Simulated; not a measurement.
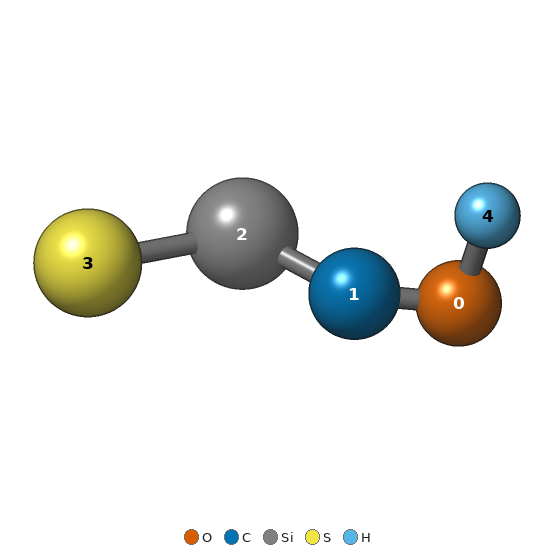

The picture shows the input geometry. Atoms are numbered from 0, in the order of the input.

Input:

```yaml
crystal:
  periodic: [false, false, false]
  atoms:
    - {symbol: O, position_ang: [0.837204, 0.914023, 0.208969]}
    - {symbol: C, position_ang: [0.300149, 0.121638, 0.227357]}
    - {symbol: Si, position_ang: [-0.285668, -0.649874, -0.669741]}
    - {symbol: S, position_ang: [-0.951640, -1.933301, -0.095541]}
    - {symbol: H, position_ang: [0.099954, 1.547514, 0.328955]}
basis:
  gaussian: {orbitals: def2-SVPD}
total_charge: -1
hamiltonian: {xc: pbe, dispersion: d4}
relax: {f_tol: 0.03, max_steps: 250}
```

Command:

```sh
dft run in.yaml --threads 2 --pin off --events-out ev --progress --plain --max-ram 4352MiB
```

What the program printed (its end):

```
916 factors; their error is unknown
mean field -21792.69579603 eV, -800.8667988842 hartree, gradient 2.1e-5 eV, S^2 0.000000; 1 other end points of the search recorded, 0 dependent functions left out
the calculation of the forces begins
reference -21792.69583737 eV, -800.8668004035 hartree; 23, 23 occupied and 79, 79 virtual orbitals, 916 factors
Total energy: -21792.83123014 eV, -800.8717759961 hartree
Atom 0 at     1.028075     1.398240     0.256269 Å, force    -0.025815     0.002856     0.005982 eV/Å
Atom 1 at     0.356115     0.223844     0.263832 Å, force     0.019071     0.012948     0.009248 eV/Å
Atom 2 at    -0.469151    -0.953960    -0.692157 Å, force    -0.012486    -0.015927    -0.006195 eV/Å
Atom 3 at    -1.319381    -2.793200    -0.289400 Å, force     0.001599     0.001151    -0.003501 eV/Å
Atom 4 at     0.404341     2.125077     0.461455 Å, force     0.017631    -0.001027    -0.005533 eV/Å
Dipole moment:     0.179068     0.914022     0.087289 e Å
```

Timing: the run behind this (5 atoms in its input) took 31 s (wall time) on 2 threads of Arm Neoverse V2. The host was shared with other jobs. The program was a development build.
